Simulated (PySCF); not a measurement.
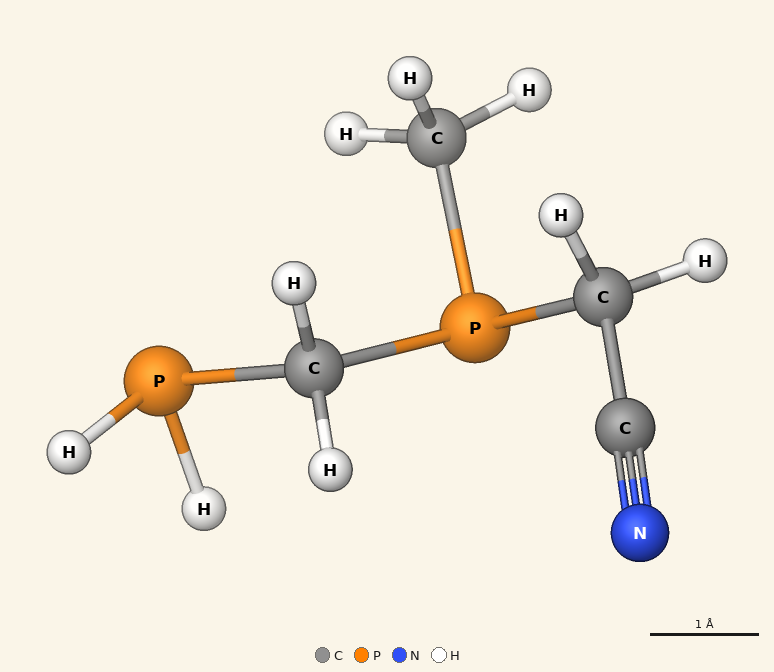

The picture shows a molecular structure as a ball-and-stick model.

The computed structure is the end point of a GFN2-xTB optimisation. No frequency run is at hand to confirm it as a minimum.

What does the picture show?

The molecule is C₄H₉NP₂. As SMILES it reads `CP(CP)CC#N`. It has no ring. Among its groups: nitrile. This geometry has C1 symmetry. Coordination: 3 C tetrahedral; 2 P trigonal pyramidal; 1 C linear.

The parts below concern this one geometry. Atoms keep their numbers from picture to picture.

Geometry

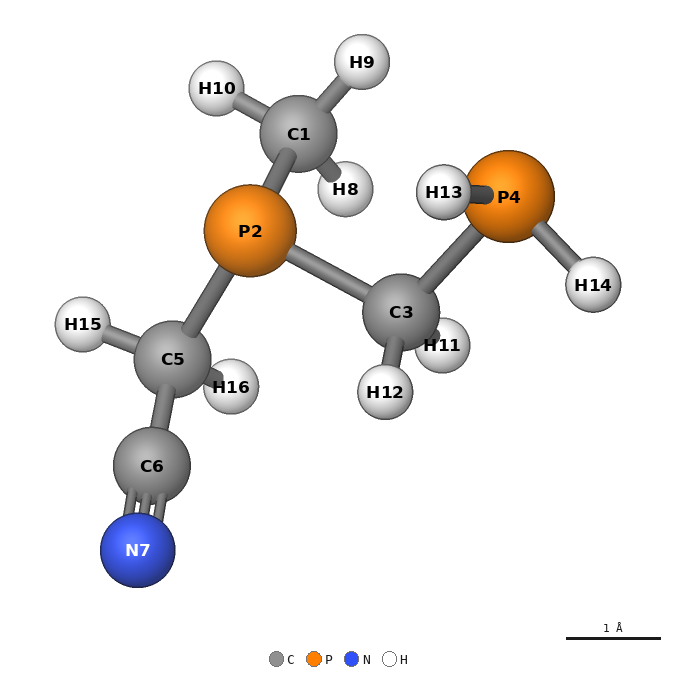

No frequency run is at hand to confirm it as a minimum.

What are the angles C1–P2–C3, P2–C1–H8, P2–C1–H9, P2–C3–P4, P2–C3–H11, P2–C5–H15, C3–P4–H13, C3–P4–H14, P4–C3–H11, P4–C3–H12, C5–C6–N7, C6–C5–H16?

```csv
angle,degrees
C1–P2–C3,98.5
P2–C1–H8,111.8
P2–C1–H9,108.0
P2–C3–P4,107.0
P2–C3–H11,111.1
P2–C5–H15,108.1
C3–P4–H13,95.0
C3–P4–H14,95.6
P4–C3–H11,109.4
P4–C3–H12,110.8
C5–C6–N7,178.6
C6–C5–H16,109.5
```

Spin–spin coupling

No frequency run is at hand to confirm it as a minimum. Properties computed with B3LYP/pcJ-1 indirect spin-spin coupling, non-relativistic, gas phase (PySCF 2.14.0). Isotopes: 13C, 1H, 15N, 31P.

Give the spin–spin coupling constants of these pairs, with the number of bonds between them: P2/C3, P2/C5, P4/H13, P4/H11, P2/H13.

```csv
pair,bonds apart,J (Hz)
"P2, C3",1,−34.8
"P2, C5",1,−34.0
"P4, H13",1,198.0
"P4, H11",2,18.9
"P2, H13",3,8.4
```

Dipole moment

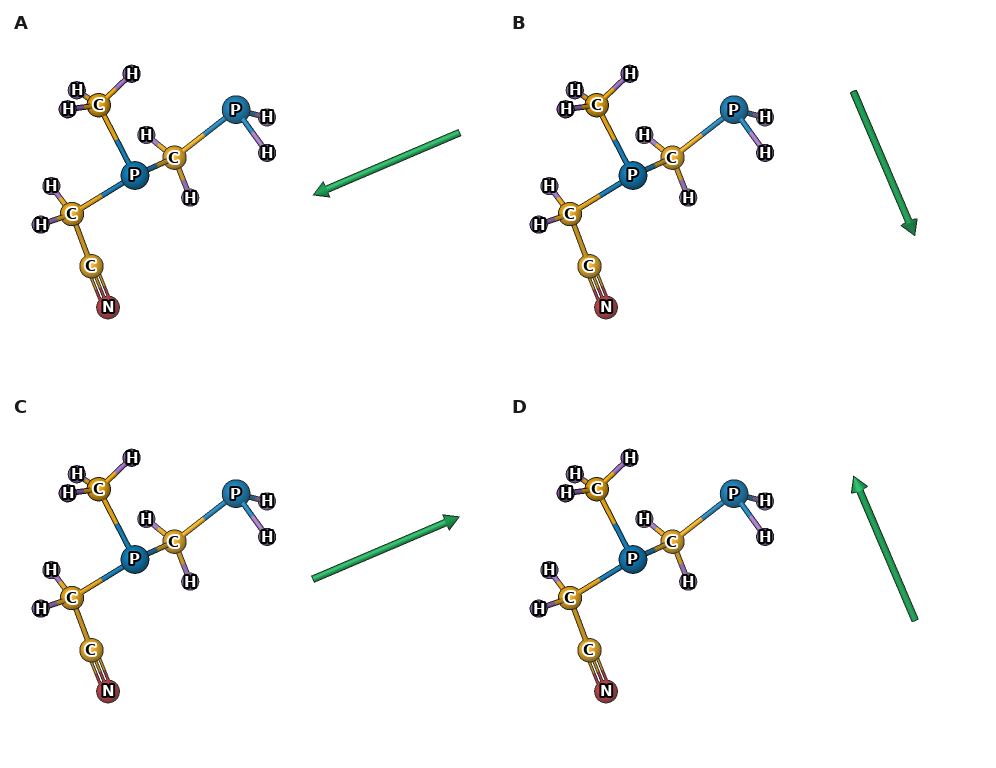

The same molecule four times, each with an arrow. No frequency run is at hand to confirm it as a minimum. Method: B3LYP/pcJ-1, gas phase (PySCF 2.14.0).

Which arrow points along the dipole moment, from the negative to the positive end?

Answer. D. The dipole moment is 3.61 D.

Quadrupole coupling

No frequency run is at hand to confirm it as a minimum. Electric field gradients from the ground-state density, B3LYP/pcJ-1 (PySCF 2.14.0), non-relativistic apart from any core potentials.

Give the largest field-gradient component, the quadrupole coupling constant and the asymmetry for 14N at N7 (Q = 20.44 mb), 2H at H8 (Q = 2.86 mb), 2H at H9 (Q = 2.86 mb).

```csv
atom,V_zz (a.u.),e²qQ/h (MHz),η
N7,−0.958,−4.60,0.03
H8,0.300,0.202,0.02
H9,0.298,0.200,0.03
```

The geometry is semi-empirical. Around P such bond lengths and angles can be off by a tenth of an ångström or more and by several degrees, and values that hang on the shape move with them.

Timing: the B3LYP/pcJ-1 indirect spin-spin coupling run behind this (16 atoms in its input) took 2.4 min of wall time on one thread (processor not recorded).
